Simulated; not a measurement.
## InTe monolayer: modes against biaxial strain in the plane of the sheet

Wanted: the shifts of the zone-centre modes of InTe monolayer with strain.

Main program and level: unnamed code; DFT PBE, scalar-relativistic, plane waves, PAW; PAW set soft_1.

### Step 1. The structure

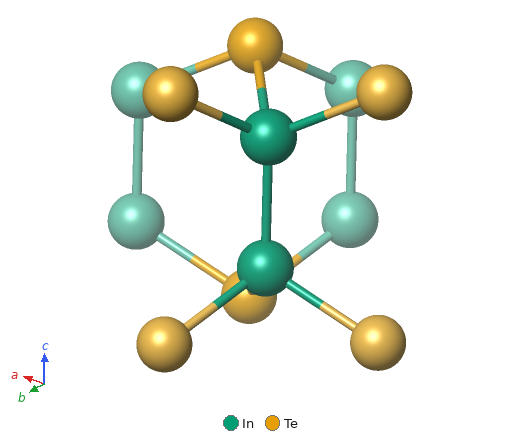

The cell as given, from a free direction (indium teal, tellurium orange). Some periodic images of atoms are drawn too.

The cell holds 4 atoms: 2 In and 2 Te. Its edges and angles: a = 4.450 Å, b = 4.450 Å, c = 34.500 Å, α = 90.0°, β = 90.0°, γ = 120.0°. Vacuum lies along c. The height across the vacuum is the one that the program set for its solve, not the one typed.

### Step 2. Bringing the structure to rest

The cell and atoms are relaxed, since residual forces and stress would shift the frequencies. The program lengthens the typed cell of 22.0 Å along the normal to 34.5 Å, as its cut-off of the electrostatics needs, and moves no atom.

The input, input.yaml:

```yaml
crystal:
  lattice:
    - [4.45, 0.0, 0.0]
    - [-2.225, 3.85381, 0.0]
    - [0.0, 0.0, 22.0]
  atoms:
    - { symbol: In, position: [0.333333, 0.666667, 0.563636] }
    - { symbol: In, position: [0.333333, 0.666667, 0.436364] }
    - { symbol: Te, position: [0.666667, 0.333333, 0.621591] }
    - { symbol: Te, position: [0.666667, 0.333333, 0.378409] }
  periodic: [true, true, false]
kpoints:
  mp_grid: { grid: [9, 9, 1] }
hamiltonian:
  xc: pbe
  pseudopotentials: { kind: paw, paw: { folder: soft_1 } }
scf:
  occupations: { method: gaussian, width: 0.02 }
output:
  forces: true
  stress: true
  eigenvalues: true
relax:
  adjacent_minimum: "off"
  f_tol: 0.005
  max_steps: 80
  cell: { stress_2d_tol: 0.02 }
```

Run with:

```console
$ dft run input.yaml --threads 4 --pin off --max-ram 16384MiB --backend cpu --events-out ev --progress --plain --runs-dir out
```

Numbers of over 12 decimals in the logs are rounded to 6 here.

Log:

```text
Warning: crystal.periodic: the lattice vector that does not repeat stood 0.000° off the slab's normal, 22.000 Å along it as the deck builds it. The run solves the slab on a vector along the normal, 34.500 Å long, with every atom where it was (on the deck's vector they left 16.65 Å outside them, and the widest stretch free of ions among them is 2.80 Å). A fractional position that the run reports is one of the run's ce [...]
Warning: the atoms were moved onto the symmetric positions of the space group found under crystal.symmetry.tolerance 1.0e-5 (fractional; no operation is sought that the atoms, as they stand in a round, miss by more than twice it, and no atom is moved by as much as it), and the run uses the moved positions. Before a round's move an operation carried an atom to 4.45e-6 Å from where it should land, the largest such dist [...]
crystal.periodic: the lattice vector that does not repeat stood 0.000° off the slab's normal, 22.000 Å along it as the deck builds it. The run solves the slab on a vector along the normal, 34.500 Å long, with every atom where it was (on the deck's vector they left 16.65 Å outside them, and the widest stretch free of ions among them is 2.80 Å). A fractional position that the run reports is one of the run's cell, which [...]
Engine: dft, x86_64-unknown-linux-gnu
Pseudopotentials: kind: paw
Pseudopotential: In, paw, valence charge 13, recommended cutoff 420 eV (normal), soft_1/In.paw
Pseudopotential: Te, paw, valence charge 16, recommended cutoff 420 eV (normal), soft_1/Te.paw
Functional definition: PBE
  parameter kappa = 0.804
  parameter beta = 0.066725
  exchange = pbe_x(kappa = kappa, mu = beta*pi^2/3)
  correlation = pbe_c(beta = beta)
Crystal: 4 atoms, lattice volume = 591.656 Å³
Basis set: ecut = 420 eV, 11605 PW (Γ), exchange–correlation on 60×60×480 points (8 copies of the dense FFT grid, shifted against one another)
Bands: 35, of which v1, the nominal top of the filled ones, is band 29 counted from 1 (28 counted from 0)
Symmetry: 12 space group operations
Space group: P-6m2 (ITA 187), of the structure as read, at distance tolerance 8.4e-5 Å
k-points: 12 of 81 (time reversal used)
Non-local potential: In, projectors of the file, l = 0: 2, l = 1: 2, l = 2: 2, l = 3: 1
Non-local potential: Te, projectors of the file, l = 0: 2, l = 1: 2, l = 2: 2, l = 3: 1
PAW form: soft (Blöchl's): semilocal exchange-correlation on the pseudo side does not see the compensation charge
PAW one-centre angular grid: In, 590 points (default); XC on 64 Gauss nodes
PAW one-centre angular grid: Te, 590 points (default); XC on 64 Gauss nodes
Initial density: superposition of atomic densities (neutral atoms: chi_scale 0, normalization atom)
Initial wavefunctions: pseudopotential atomic-orbital guess
Functional: x = pbe(κ = 0.804, μ = 0.219515), c = pbe(β = 0.066725)
iter 1 solved again at ethr=1.60e-3 eV; its pass at ethr=3.10e-3 eV (dr2=9.29e-1 eV) is discarded
SCF iter   1: F=—  HF=-25157.436024 eV  |F-HF|=—  |Δ(HF+E_count)|=         —  Δρ=1.02e-2  dr2=9.26e-1  ethr=1.60e-3  ⟨swp⟩=1.2  Hψ=3261  notcnv=0
preconditioner: auto → Resta (q_TF=auto, 1.853 Å⁻¹)  ε∞=1.5  [insulator: Δε(μ)=1.025 eV  Ē_g=12.849 eV  σ=0.020 eV  W_gap=1.00  n_scr=74 (ndim 8)  ℏωp=9.4 eV  f_vac=0.725  D(μ)=0.00/eV (n_scr^D=0)  ε∞_Penn≈1.5  vacuum switching on, ρ_ref=1.2e-2 e/Å³]
SCF iter   2: F=—  HF=-25157.273705 eV  |F-HF|=—  |Δ(HF+E_count)|=   1.62e-1  Δρ=5.49e-3  dr2=2.20e-1  ethr=1.60e-3  ⟨swp⟩=4.0  Hψ=843  notcnv=0
SCF iter   3: F=—  HF=-25157.273452 eV  |F-HF|=—  |Δ(HF+E_count)|=   2.53e-4  Δρ=2.75e-3  dr2=1.24e-1  ethr=3.80e-4  ⟨swp⟩=4.0  Hψ=938  notcnv=0  defer=15
SCF iter   4: F=—  HF=-25157.258038 eV  |F-HF|=—  |Δ(HF+E_count)|=   1.54e-2  Δρ=7.61e-4  dr2=4.94e-3  ethr=2.13e-4  ⟨swp⟩=3.1  Hψ=580  notcnv=0  defer=15
SCF iter   5: F=—  HF=-25157.259397 eV  |F-HF|=—  |Δ(HF+E_count)|=   1.36e-3  Δρ=3.09e-4  dr2=4.78e-4  ethr=8.51e-6  ⟨swp⟩=4.0  Hψ=1057  notcnv=0  defer=15
SCF iter   6: F=—  HF=-25157.259401 eV  |F-HF|=—  |Δ(HF+E_count)|=   4.11e-6  Δρ=1.19e-4  dr2=5.04e-5  ethr=8.25e-7  ⟨swp⟩=2.1  Hψ=633  notcnv=0  defer=15
SCF iter   7: F=—  HF=-25157.259542 eV  |F-HF|=—  |Δ(HF+E_count)|=   1.40e-4  Δρ=1.88e-5  dr2=3.76e-6  ethr=8.69e-8  ⟨swp⟩=3.5  Hψ=834  notcnv=0  defer=15
SCF iter   8: F=—  HF=-25157.259542 eV  |F-HF|=—  |Δ(HF+E_count)|=   8.42e-7  Δρ=7.71e-6  dr2=2.80e-7  ethr=6.48e-9  ⟨swp⟩=2.7  Hψ=751  notcnv=0  defer=15
SCF iter   9: F=-25157.259542 eV  HF=-25157.259543 eV  |F-HF|=4.50e-8  |Δ(HF+E_count)|=   1.41e-7  Δρ=2.90e-6  dr2=4.59e-8  ethr=1.72e-10  ⟨swp⟩=17.5  Hψ=2470  notcnv=0
SCF 1 converged in 9 iterations: F = -25157.259542 eV  dr2 = 4.59e-8
  greatest PAW one-centre occupation: 0.998 electrons in one spin orbital (limit 2), on the Te atom at site 3 (counted from 0), in its partial waves of l = 2
relax step   1: F+E_penalty+E_count = -25157.25954246 eV  Δ(F+E_penalty+E_count) = +0.000e0 eV  max|allowed force component| = 3.475e-1 eV/Å  Δτ_max = 0.0000 Å  P = +0.087 N/m  Ω = 591.656 Å³  fix = [c, alpha, beta]  reactions: c +0.000 N/m  (9 SCF iters, dr2 threshold 1.00e-7 eV, accepted)
Crystal: 4 atoms, lattice volume = 581.375 Å³
Basis set: ecut = 420 eV, 11449 PW (Γ), exchange–correlation on 60×60×480 points (8 copies of the dense FFT grid, shifted against one another)
Initial density: handed on by an earlier stage of this run
Initial wavefunctions: those handed on with the density
iter 1 solved again at ethr=1.14e-4 eV; its pass at ethr=3.10e-3 eV (dr2=6.59e-2 eV) is discarded
SCF iter   1: F=—  HF=-25157.273107 eV  |F-HF|=—  |Δ(HF+E_count)|=         —  Δρ=2.74e-3  dr2=6.08e-2  ethr=1.14e-4  ⟨swp⟩=3.0  Hψ=3003  notcnv=0
preconditioner: auto → Resta (q_TF=auto, 1.858 Å⁻¹)  ε∞=1.5  [insulator: Δε(μ)=1.362 eV  Ē_g=12.905 eV  σ=0.020 eV  W_gap=1.00  n_scr=74 (ndim 8)  ℏωp=9.5 eV  f_vac=0.719  D(μ)=0.00/eV (n_scr^D=0)  ε∞_Penn≈1.5  vacuum switching on, ρ_ref=1.2e-2 e/Å³]
SCF iter   2: F=—  HF=-25157.267089 eV  |F-HF|=—  |Δ(HF+E_count)|=   6.02e-3  Δρ=1.43e-3  dr2=2.86e-2  ethr=1.05e-4  ⟨swp⟩=4.1  Hψ=817  notcnv=0
SCF iter   3: F=—  HF=-25157.264142 eV  |F-HF|=—  |Δ(HF+E_count)|=   2.95e-3  Δρ=9.58e-4  dr2=8.86e-3  ethr=4.92e-5  ⟨swp⟩=4.8  Hψ=913  notcnv=0  defer=4
SCF iter   4: F=—  HF=-25157.263591 eV  |F-HF|=—  |Δ(HF+E_count)|=   5.51e-4  Δρ=4.47e-4  dr2=1.69e-3  ethr=1.53e-5  ⟨swp⟩=2.6  Hψ=538  notcnv=0  defer=6
SCF iter   5: F=—  HF=-25157.263548 eV  |F-HF|=—  |Δ(HF+E_count)|=   4.22e-5  Δρ=1.09e-4  dr2=5.98e-5  ethr=2.92e-6  ⟨swp⟩=2.7  Hψ=673  notcnv=0  defer=6
[...]
SCF iter   2: F=—  HF=-25157.297912 eV  |F-HF|=—  |Δ(HF+E_count)|=   1.52e-3  Δρ=6.56e-4  dr2=7.65e-3  ethr=2.28e-5  ⟨swp⟩=3.8  Hψ=833  notcnv=0
SCF iter   3: F=—  HF=-25157.296799 eV  |F-HF|=—  |Δ(HF+E_count)|=   1.11e-3  Δρ=4.45e-4  dr2=1.29e-3  ethr=1.32e-5  ⟨swp⟩=4.1  Hψ=813  notcnv=0
SCF iter   4: F=—  HF=-25157.296693 eV  |F-HF|=—  |Δ(HF+E_count)|=   1.06e-4  Δρ=1.59e-4  dr2=1.41e-4  ethr=2.23e-6  ⟨swp⟩=2.0  Hψ=488  notcnv=0
SCF iter   5: F=—  HF=-25157.296776 eV  |F-HF|=—  |Δ(HF+E_count)|=   8.25e-5  Δρ=3.38e-5  dr2=4.11e-6  ethr=2.43e-7  ⟨swp⟩=3.5  Hψ=810  notcnv=0
SCF iter   6: F=—  HF=-25157.296777 eV  |F-HF|=—  |Δ(HF+E_count)|=   1.97e-6  Δρ=8.43e-6  dr2=4.99e-7  ethr=7.08e-9  ⟨swp⟩=3.3  Hψ=990  notcnv=0
SCF iter   7: F=-25157.296777 eV  HF=-25157.296777 eV  |F-HF|=7.15e-9  |Δ(HF+E_count)|=   1.34e-7  Δρ=2.12e-6  dr2=2.20e-8  ethr=6.90e-10  ⟨swp⟩=10.0  Hψ=2174  notcnv=0
the search or the solves at the SCF's close seem to have found levels that the self-consistency loop had missed (the run counts 1). By its estimate they hold under 1e-12 electrons; where the run keeps them, the occupations were computed again with them
SCF 3 converged in 7 iterations: F = -25157.296777 eV  dr2 = 2.20e-8
relax step   3: F+E_penalty+E_count = -25157.29677737 eV  Δ(F+E_penalty+E_count) = -3.312e-2 eV  max|allowed force component| = 1.235e-2 eV/Å  Δτ_max = 0.0854 Å  P = -0.339 N/m  Ω = 581.504 Å³  energy of the carried Pulay correction = +3.457e-4 eV  fix = [c, alpha, beta]  reactions: c -0.000 N/m  (7 SCF iters, dr2 threshold 4.00e-7 eV, accepted)
[...]
relax step   4: F+E_penalty+E_count = -25157.29856929 eV  Δ(F+E_penalty+E_count) = -1.792e-3 eV  max|allowed force component| = 2.627e-3 eV/Å  Δτ_max = 0.0031 Å  P = -0.165 N/m  Ω = 577.904 Å³  energy of the carried Pulay correction = +4.707e-4 eV  fix = [c, alpha, beta]  reactions: c -0.000 N/m  (5 SCF iters, dr2 threshold 1.22e-7 eV, accepted)
[...]
relax step   5: F+E_penalty+E_count = -25157.29927688 eV  Δ(F+E_penalty+E_count) = -7.076e-4 eV  max|allowed force component| = 3.096e-3 eV/Å  Δτ_max = 0.0067 Å  P = -0.022 N/m  Ω = 574.561 Å³  energy of the carried Pulay correction = +5.880e-4 eV  fix = [c, alpha, beta]  reactions: c -0.000 N/m  (6 SCF iters, dr2 threshold 2.90e-8 eV, accepted)
[...]
relax step   6: F+E_penalty+E_count = -25157.29930787 eV  Δ(F+E_penalty+E_count) = -3.099e-5 eV  max|allowed force component| = 3.549e-4 eV/Å  Δτ_max = 0.0015 Å  P = +0.001 N/m  Ω = 574.037 Å³  energy of the carried Pulay correction = +6.064e-4 eV  fix = [c, alpha, beta]  reactions: c +0.000 N/m  (6 SCF iters, dr2 threshold 5.19e-10 eV, accepted)
Initial wavefunctions: pseudopotential atomic-orbital guess (no wavefunctions were taken with the density)
iter 1 solved again at ethr=4.72e-7 eV; its pass at ethr=3.10e-3 eV (dr2=2.74e-4 eV) is discarded
SCF iter   1: F=—  HF=-25157.298632 eV  |F-HF|=—  |Δ(HF+E_count)|=         —  Δρ=1.74e-5  dr2=4.29e-7  ethr=4.72e-7  ⟨swp⟩=5.8  Hψ=4633  notcnv=0
eigensolver tolerance schedule: the retry pair's looser diagonalisation over-reported the residual by 637.56 of it (diagonalisation noise at 0.11 of the residual, at the tolerance the schedule requests for it); recorded, not acted on — ethr = c·dr2/N_el stays at c = 1.0e-1
SCF iter   2: F=—  HF=-25157.298708 eV  |F-HF|=—  |Δ(HF+E_count)|=   7.57e-5  Δρ=7.84e-6  dr2=9.56e-8  ethr=7.39e-10  ⟨swp⟩=3.4  Hψ=965  notcnv=0
SCF iter   3: F=—  HF=-25157.298708 eV  |F-HF|=—  |Δ(HF+E_count)|=   1.06e-7  Δρ=2.67e-6  dr2=7.92e-8  ethr=1.65e-10  ⟨swp⟩=2.5  Hψ=797  notcnv=0
SCF iter   4: F=—  HF=-25157.298708 eV  |F-HF|=—  |Δ(HF+E_count)|=  2.91e-10  Δρ=1.10e-6  dr2=1.62e-8  ethr=1.37e-10  ⟨swp⟩=3.6  Hψ=791  notcnv=0
SCF iter   5: F=—  HF=-25157.298708 eV  |F-HF|=—  |Δ(HF+E_count)|=  7.20e-10  Δρ=3.51e-7  dr2=2.01e-10  ethr=2.79e-11  ⟨swp⟩=3.0  Hψ=669  notcnv=0
SCF iter   6: F=—  HF=-25157.298708 eV  |F-HF|=—  |Δ(HF+E_count)|=  2.80e-10  Δρ=8.77e-8  dr2=1.71e-11  ethr=1.00e-12  ⟨swp⟩=2.4  Hψ=822  notcnv=0
SCF iter   7: F=-25157.298708 eV  HF=-25157.298708 eV  |F-HF|=1.31e-10  |Δ(HF+E_count)|=  4.37e-11  Δρ=1.95e-8  dr2=1.05e-12  ethr=1.00e-12  ⟨swp⟩=11.7  Hψ=2678  notcnv=0
SCF 7 converged in 7 iterations: F = -25157.298708 eV  dr2 = 1.05e-12
relax step   7: F+E_penalty+E_count = -25157.29870783 eV  Δ(F+E_penalty+E_count) = +6.000e-4 eV  max|allowed force component| = 4.182e-4 eV/Å  Δτ_max = 0.0000 Å  P = -0.000 N/m  Ω = 574.037 Å³  fix = [c, alpha, beta]  reactions: c -0.000 N/m  stress off target by 3.32e-4 N/m on what of the cell is left free  SCF on the basis re-selected at this cell (its energy is not comparable with the rows above)  (7 SCF iters)
basis re-selected at this cell: Δ(F+E_penalty+E_count) = +6.000e-4 eV, ΔP = -0.001 N/m vs the last step (what re-selecting the basis moved, of the pressure what is left beyond the Pulay correction that the steps carried, after the strain that the cell walked since its last selection, with what the two solves' SCF thresholds leave and, on support functions, any second-order correction that the steps lacked; it is no m [...]
SCF converged after 7 iterations
Free energy (F): -25157.298708 eV
Harris-Foulkes:  -25157.298708 eV  (|F-HF|=1.31e-10)
Internal energy: -25157.298708 eV  (E = F + TS)
E sigma→0 (E₀):  -25157.298708 eV
Fermi energy:    -4.739065 eV
--- Per-component energies (eV) ---
  E_band       = -1385.712548
  E_kinetic    = 778.201327
  E_local      = -114968.072851  (includes V_loc(G=0)·N_el)
  E_nonlocal   = 786.160893
  E_hartree    = 56872.804375
  E_xc         = -528.692646
  E_vxc        = -379.619183  (∫ρ·V_xc dr)
  E_paw        = -17761.871200  (= ΣΔE_a)
  E_vpaw       = -1347.992012  (= ΣTr[D̂ρ^β])
  E_aug_tail   = 0.000497  (compensation charges beyond the density's cutoff)
  E_ewald      = 49664.170899
  E_smearing   = -0.000000  (= −TS)
  E_closure    = 0.000000  (closes the sum)
  Σ components = -25157.298708   (vs F -25157.298708, Δ=0.00e0)
--- Forces (eV/Å), atoms counted from 1 ---
  atom   1  In     0.00000000    -0.00000000    -0.00041821
  atom   2  In     0.00000000     0.00000000     0.00041821
  atom   3  Te    -0.00000000    -0.00000000     0.00015499
  atom   4  Te    -0.00000000    -0.00000000    -0.00015499
  max |Σ_I F_I| component: 8.10e-17 eV/Å
--- 2D stress c σ (N/m, compression-positive) ---
       -0.000332      -0.000000       0.000000
       -0.000000      -0.000332       0.000000
        0.000000       0.000000      -0.000000
  P = ½ c Tr σ = -0.0003 N/m
--- Band table (eV; the first three rows and the last of 12) ---
  k-point 0: bands = [... 25 lower, -5.8386, -5.7302, -5.7302, -5.4638, -4.0668, -3.1874, -1.6593 (-1.6593°), -1.6593 (-1.6593°), ... 2 higher]
  k-point 1: bands = [... 25 lower, -6.3540, -5.9959, -5.8678, -5.4119, -3.5228, -2.6939, -1.9483, -1.4936 (-1.4936°), ... 2 higher]
  k-point 2: bands = [... 25 lower, -6.9514, -6.3379, -6.1738, -5.5271, -3.2270, -2.9915, -1.4131 (-1.4131°), -1.2177 (-1.2177°), ... 2 higher]
  k-point 11: bands = [... 25 lower, -7.9676, -7.0191, -6.7052, -6.5277, -3.1301, -3.0745, -1.5580, -0.9453, ... 2 higher]
  ° read free of the cell's end (the report's vacuum.weakly_bound_levels)
--- Relaxed structure (6 steps of the walk, 6 accepted, 1 SCFs on fresh bases) ---
  F+E_penalty+E_count = -25157.29870783 eV   max|allowed force component| = 4.182e-4 eV/Å   (the final SCF, on the basis selected at the relaxed cell)
  cell:  # Å, volume = 574.0374 Å³
    - [4.383239, -3.705863332107058e-18, 0]
    - [-2.191620, 3.795997, 0]
    - [0, 0, 34.500008]
  atoms:
    - { symbol: In, position: [0.333333, 0.666667, 0.359746] }
    - { symbol: In, position: [0.333333, 0.666667, 0.277935] }
    - { symbol: Te, position: [0.666667, 0.333333, 0.399838] }
    - { symbol: Te, position: [0.666667, 0.333333, 0.237843] }
```

Run time: 34 s. Hardware: 4 threads of Intel Xeon Platinum 8488C (Sapphire Rapids), shared host; peak memory 1.1 GiB; 2.1 min of CPU time.

Relaxation path:

```tsv
step	energy less that of the first step (eV)	largest force component (eV/Å)	volume (Å³)
1	0.0000	0.3475	591.66
2	-0.0041	0.4006	581.38
3	-0.0372	0.0124	581.50
4	-0.0390	0.0026	577.90
5	-0.0397	0.0031	574.56
6	-0.0398	0.0004	574.04
7*	-0.0392	0.0004	574.04
```

Relaxation steps marked * repeat the geometry before them on a plane-wave basis chosen anew for their cell, so energy and pressure can jump there.

Forces are held to the 12 operations that the run works with; a distortion that breaks them can't arise in this run.

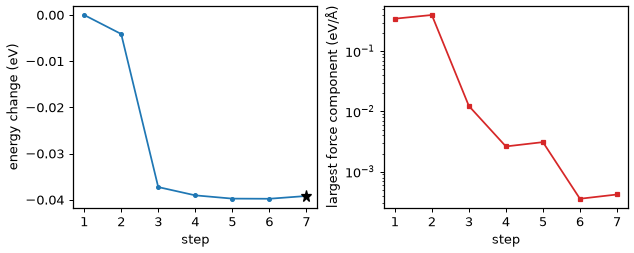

Energy and largest force along the relaxation. Stars mark steps on a basis chosen anew.

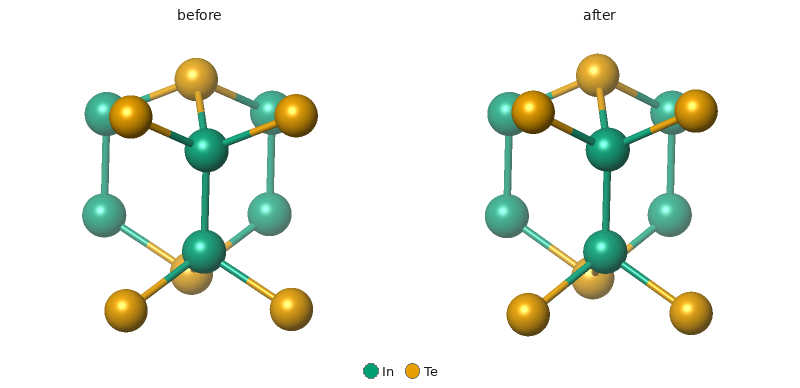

The structure before and after the relaxation, drawn at the same scale.

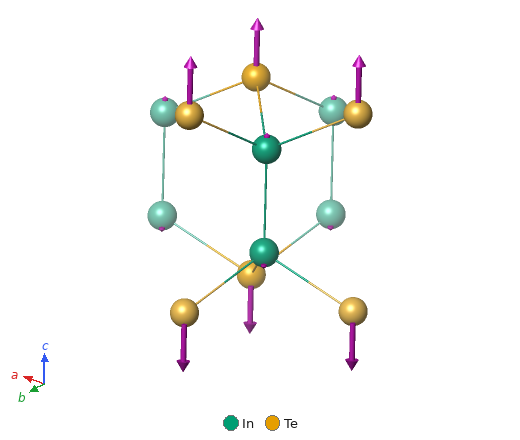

Displacements in the relaxation, exaggerated, measured against the changing cell; the longest in the cell stands for 0.12 Å. Some periodic images of atoms are drawn too.

```tsv
cell as run	before	after	change
a (Å)	4.450	4.383	-1.5 %
b (Å)	4.450	4.383	-1.5 %
```

The atoms that moved most (Å, along periodic axes as changes of fractional coordinates times the final cell, across vacuum about the mean position):

```tsv
atom	dx	dy	dz	length
Te4	0.000	0.000	-0.119	0.119
Te3	0.000	0.000	0.119	0.119
In1	0.000	0.000	0.011	0.011
In2	0.000	0.000	-0.011	0.011
```

Numbers from this step:

```yaml
gap_on_the_k_mesh: 1.345 eV
area_per_atom: 4.16 Å²
```

The relaxation ends with a largest force component of 4.2e-4 eV/Å.

### Step 3. Tight relaxation

Phonons need small forces and stress, so the relaxation is finished with tight tolerances on 9×9×1 k points.

The input, input.yaml:

```yaml
crystal:
  lattice:
    - [4.383239342, 0.0, 0.0]
    - [-2.191619671, 3.7959966211, 0.0]
    - [0.0, 0.0, 34.500008]
  atoms:
    - { symbol: In, position: [0.3333333333, 0.6666666667, 0.3597463022] }
    - { symbol: In, position: [0.3333333333, 0.6666666667, 0.2779347093] }
    - { symbol: Te, position: [0.6666666667, 0.3333333333, 0.3998381146] }
    - { symbol: Te, position: [0.6666666667, 0.3333333333, 0.2378428969] }
  periodic: [true, true, false]
kpoints:
  mp_grid: { grid: [9, 9, 1] }
hamiltonian:
  xc: pbe
  pseudopotentials: { kind: paw, paw: { folder: soft_1 } }
scf:
  occupations: { method: fixed }
output:
  forces: true
  stress: true
  eigenvalues: true
  write_density: true
  write_potential: true
  elf: true
  volumetric_format: npy
relax:
  adjacent_minimum: "off"
  f_tol: 0.001
  max_steps: 60
  cell: { stress_2d_tol: 0.002 }
```

Log:

```text
[...]
Crystal: 4 atoms, lattice volume = 574.037 Å³
Basis set: ecut = 420 eV, 11293 PW (Γ), exchange–correlation on 60×60×480 points (8 copies of the dense FFT grid, shifted against one another)
Bands: 35, of which v1, the nominal top of the filled ones, is band 29 counted from 1 (28 counted from 0)
Symmetry: 12 space group operations
[...]
--- Relaxed structure (1 steps of the walk, 1 accepted, 1 SCFs on fresh bases) ---
[...]
cell:  # Å, volume = 574.0374 Å³
    - [4.383239, 0.0, 0.0]
    - [-2.191620, 3.795997, 0.0]
    - [0.0, 0.0, 34.500008]
  atoms:
    - { symbol: In, position: [0.333333, 0.666667, 0.3597463022] }
    - { symbol: In, position: [0.333333, 0.666667, 0.277935] }
    - { symbol: Te, position: [0.666667, 0.333333, 0.3998381146] }
    - { symbol: Te, position: [0.666667, 0.333333, 0.2378428969] }
[key lines of the parts left out:]
SCF converged after 8 iterations
Free energy (F): -25157.298708 eV
Fermi energy:    -5.411886 eV
P = ½ c Tr σ = -0.0003 N/m
```

It took 13 s on 4 threads; peak memory 1.1 GiB.

Little changed from the start: no atom moved by 0.005 Å and no cell edge by 0.1 %.

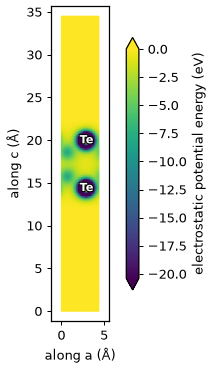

Electrostatic potential energy in the ac plane at fractional y = 0.333, with atoms of Te within 0.2 Å of it. With pseudopotentials it is smooth inside the atoms' cores, unlike the true potential.

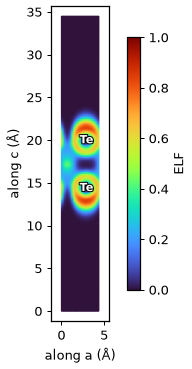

ELF in the ac plane at fractional y = 0.333, with atoms of Te within 0.2 Å of it. It is the smooth field of the valence electrons, not physical close to the nuclei.

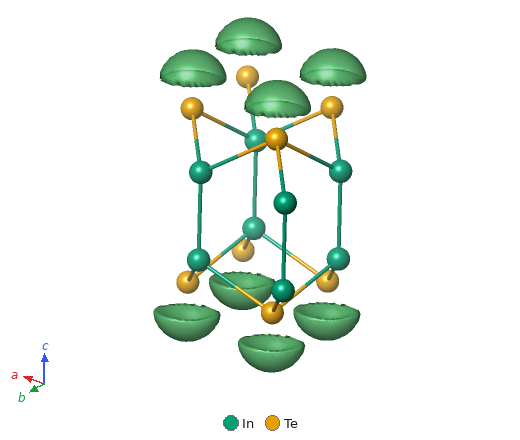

Surface of ELF = 0.76. 2×2×1 cells are drawn.

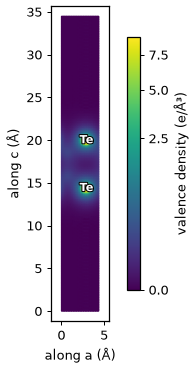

Valence density in the ac plane at fractional y = 0.333, with atoms of Te within 0.2 Å of it. It is the smooth field of the valence electrons, not physical close to the nuclei. The colour scale is stretched toward low values.

The largest force component left is 0.42 meV/Å, within the tolerances set.

(Continued in part 2 of 2.)

[Logs are printed without paths, hosts, clocks, repeated set-up lines and the standing remarks that a program may print on its own settings, such as how far it seeks lower states.]

[Hosts, paths, dates, database ids (printed as entryN), source tags and the programs' standing remarks are cut or masked in the printed files.]
